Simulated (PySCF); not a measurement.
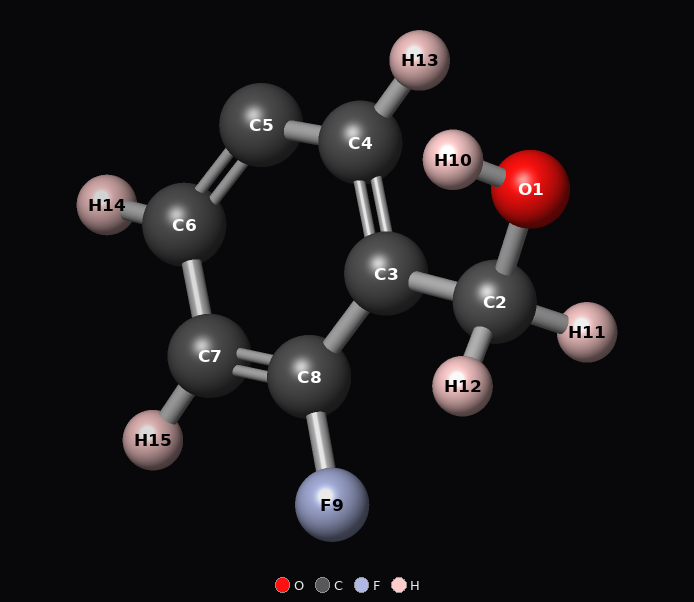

Charge 0, doublet. Computed geometry: GFN2-xTB optimisation. No frequency run is at hand to confirm it as a minimum. Properties computed with UKS B3LYP, pcH-1 on C F H O, non-relativistic (PySCF 2.14.0).

Give the isotropic hyperfine couplings (Fermi-contact term alone) of O1, C2, C3, C4, C5, C6, C7, C8, F9, H10, H11, H12, H13, H14, H15.

| atom | isotope | a_iso (MHz) |
| --- | --- | --- |
| O1 | 17O | −0.5 |
| C2 | 13C | 2.0 |
| C3 | 13C | 48.0 |
| C4 | 13C | 23.1 |
| C5 | 13C | 405.7 |
| C6 | 13C | 20.2 |
| C7 | 13C | 53.5 |
| C8 | 13C | −9.8 |
| F9 | 19F | 7.4 |
| H10 | 1H | −0.1 |
| H11 | 1H | 2.1 |
| H12 | 1H | 7.0 |
| H13 | 1H | 57.9 |
| H14 | 1H | 54.2 |
| H15 | 1H | 12.1 |

Timing: the PySCF run behind this (15 atoms in its input) took 87 s on one thread of Arm Neoverse V1, with a peak memory of 0.97 GiB. The host was shared, so the time is rough.
